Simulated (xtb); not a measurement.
**C2H8Ge2 (SMILES C=[CH][GeH2][GeH3]) at GFN1-xTB**

What is the vertical ionisation energy of C2H8Ge2 at GFN1-xTB? 

The results are computed with xtb 6.7.1.

6 further runs of the same task are left out: 6 set aside as unsound or not needed.

### 1 The system as given

C2H8Ge2 has 12 atoms, charge 0, and is taken as a singlet. SMILES: `C=[CH][GeH2][GeH3]`. The shape comes from GFN2-xTB, which is rough for such elements, and wasn't checked as a minimum. This is one conformer, not always the lowest.

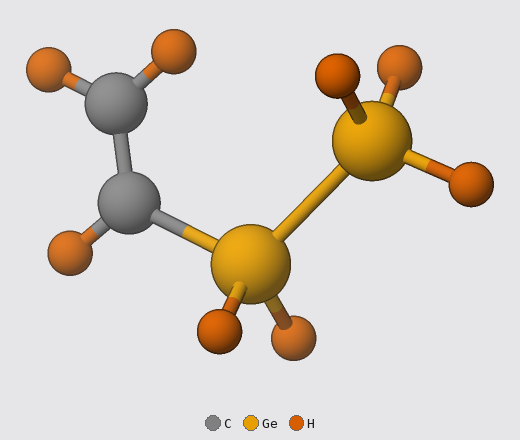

The structure, seen from a chosen angle (carbon grey, germanium amber, hydrogen orange).

### 2 Energy and forces at GFN1-xTB

Input file input.xyz:

```xyz
12

C     -1.08588     1.69432    -0.21925
C     -0.76128     1.13306     0.93367
Ge     0.30916    -0.49520     1.05669
Ge     0.88814    -1.35738    -1.08206
H     -0.77120     1.26174    -1.16018
H     -1.67383     2.59747    -0.28930
H     -1.09097     1.58938     1.85828
H     -0.44413    -1.50325     1.89311
H      1.53114    -0.19847     1.89471
H      1.81065    -0.46555    -1.85989
H     -0.29216    -1.57134    -1.98398
H      1.58034    -2.68477    -1.04180
```

Command:

```console
$ xtb --gfn 1 --grad --chrg 0 -- input.xyz > input.out 2> xtb.err
```

Log:

```text
* xtb version 6.7.1
[...]
          :  # basis functions                  44          :
[...]
          :  # electrons                        24          :
[...]
          :  Hamiltonian                  GFN1-xTB          :
[...]
          :  net charge                          0          :
          :  unpaired electrons                  0          :
[...]
   *** convergence criteria satisfied after 13 iterations ***
[...]
         ::                     SUMMARY                     ::
         :::::::::::::::::::::::::::::::::::::::::::::::::::::
         :: total energy             -11.836136923201 Eh    ::
         :: gradient norm              0.018825128728 Eh/a0 ::
         :: HOMO-LUMO gap              4.286377513433 eV    ::
         ::.................................................::
         :: SCC energy               -11.984813104891 Eh    ::
         :: -> electrostatic           0.030022975134 Eh    ::
         :: repulsion energy           0.152900037290 Eh    ::
         :: dispersion energy         -0.004223855601 Eh    ::
         :: halogen bond corr.         0.000000000000 Eh    ::
         :: add. restraining           0.000000000000 Eh    ::
         :: total charge               0.000000000000 e     ::
         :::::::::::::::::::::::::::::::::::::::::::::::::::::
[...]
        12        2.0000           -0.4384531             -11.9309 (HOMO)
        13                         -0.2809316              -7.6445 (LUMO)
[...]
     #   Z sym  total        # sym  WBO       # sym  WBO       # sym  WBO
 ---------------------------------------------------------------------------
     1   6      3.994 --     2      1.903     6      0.972     5      0.952
                             3      0.117
     2   6      3.971 --     1      1.903     3      0.985     7      0.954
     3  32      4.134 --     4      1.020     2      0.985     8      0.859
                             9      0.859     1      0.117
     4  32      3.971 --     3      1.020    12      0.885    11      0.875
                            10      0.874
     5   1      1.004 --     1      0.952
     6   1      1.005 --     1      0.972
     7   1      1.001 --     2      0.954
     8   1      0.998 --     3      0.859
     9   1      0.998 --     3      0.859
    10   1      0.997 --     4      0.874
[...]
          | TOTAL ENERGY              -11.836136923201 Eh   |
          | GRADIENT NORM               0.018825128728 Eh/α |
          | HOMO-LUMO GAP               4.286377513433 eV   |
           -------------------------------------------------
[...]
```

Standard error:

```text
normal termination of xtb
```

It took 0.038 s on 1 thread of Arm Neoverse N1, shared host.

### 3 The doublet cation, same level

Input file input.xyz:

```xyz
12
C2H8Ge2
C     -1.085880     1.694320    -0.219250
C     -0.761280     1.133060     0.933670
Ge     0.309160    -0.495200     1.056690
Ge     0.888140    -1.357380    -1.082060
H     -0.771200     1.261740    -1.160180
H     -1.673830     2.597470    -0.289300
H     -1.090970     1.589380     1.858280
H     -0.444130    -1.503250     1.893110
H      1.531140    -0.198470     1.894710
H      1.810650    -0.465550    -1.859890
H     -0.292160    -1.571340    -1.983980
H      1.580340    -2.684770    -1.041800
```

Command:

```console
$ xtb input.xyz -c 1 -u 1 --grad --gfn 1 --parallel 1 | tee out.txt
```

Log:

```text
* xtb version 6.7.1
[...]
          :  # basis functions                  44          :
[...]
          :  # electrons                        23          :
[...]
          :  Hamiltonian                  GFN1-xTB          :
[...]
          :  net charge                          1          :
          :  unpaired electrons                  1          :
[...]
   *** convergence criteria satisfied after 12 iterations ***
[...]
         ::                     SUMMARY                     ::
         :::::::::::::::::::::::::::::::::::::::::::::::::::::
         :: total energy             -11.316885687818 Eh    ::
         :: gradient norm              0.041148305644 Eh/a0 ::
         :: HOMO-LUMO gap              3.995604476481 eV    ::
         ::.................................................::
         :: SCC energy               -11.465561869508 Eh    ::
         :: -> electrostatic           0.116414139921 Eh    ::
         :: repulsion energy           0.152900037290 Eh    ::
         :: dispersion energy         -0.004223855601 Eh    ::
         :: halogen bond corr.         0.000000000000 Eh    ::
         :: add. restraining           0.000000000000 Eh    ::
         :: total charge               1.000000000028 e     ::
         :::::::::::::::::::::::::::::::::::::::::::::::::::::
[...]
        12        1.0000           -0.6022516             -16.3881 (HOMO)
        13                         -0.4554159             -12.3925 (LUMO)
[...]
     #   Z sym  total        # sym  WBO       # sym  WBO       # sym  WBO
 ---------------------------------------------------------------------------
     1   6      3.982 --     2      1.892     6      0.946     5      0.934
                             3      0.143
     2   6      3.968 --     1      1.892     3      0.961     7      0.917
     3  32      3.823 --     2      0.961     8      0.822     9      0.822
                             4      0.736     1      0.143
     4  32      3.630 --    12      0.840    11      0.837    10      0.835
                             3      0.736
     5   1      1.000 --     1      0.934
     6   1      0.992 --     1      0.946
     7   1      0.987 --     2      0.917
     8   1      0.997 --     3      0.822
     9   1      0.997 --     3      0.822
    10   1      0.995 --     4      0.835
[...]
          | TOTAL ENERGY              -11.316885687818 Eh   |
          | GRADIENT NORM               0.041148305644 Eh/α |
          | HOMO-LUMO GAP               3.995604476481 eV   |
           -------------------------------------------------
[...]
```

Standard error:

```text
normal termination of xtb
```

Run time: 0.038 s. Hardware: 1 thread of Arm Neoverse N1, shared host.

### 4 Summary of results

Level: GFN1-xTB.

| quantity | value |
| --- | --- |
| singlet C2H8Ge2: total energy | -11.83614 Eh |
| singlet C2H8Ge2: dipole moment | 1.60 D |
| singlet C2H8Ge2: HOMO energy | -11.93 eV |
| singlet C2H8Ge2: LUMO energy | -7.64 eV |
| singlet C2H8Ge2: HOMO–LUMO gap | 4.29 eV |
| singlet C2H8Ge2: dispersion energy | -11.09 kJ/mol |
| singlet C2H8Ge2: largest force on an atom | 0.610 eV/Å |
| doublet cation: total energy | -11.31689 Eh |
| doublet cation: HOMO energy (partly filled) | -16.39 eV |
| doublet cation: LUMO energy | -12.39 eV |
| doublet cation: dispersion energy | -11.09 kJ/mol |
| doublet cation: largest force on an atom | 1.315 eV/Å |
| vertical ionisation energy (to the doublet cation) | 14.130 eV |

In words: The vertical ionisation energy comes to 14.13 eV (326 kcal/mol). The largest force (singlet C2H8Ge2) is 0.61 eV/Å: the shape isn't a stationary point for this species at this level. xTB total energies overstate such differences by several eV unless an empirical shift is taken off; none is applied here. Mulliken charges (singlet C2H8Ge2) run from -0.08 on C2 to +0.06 on Ge3. Mulliken charges (doublet cation) run from -0.05 on C2 to +0.33 on Ge3.
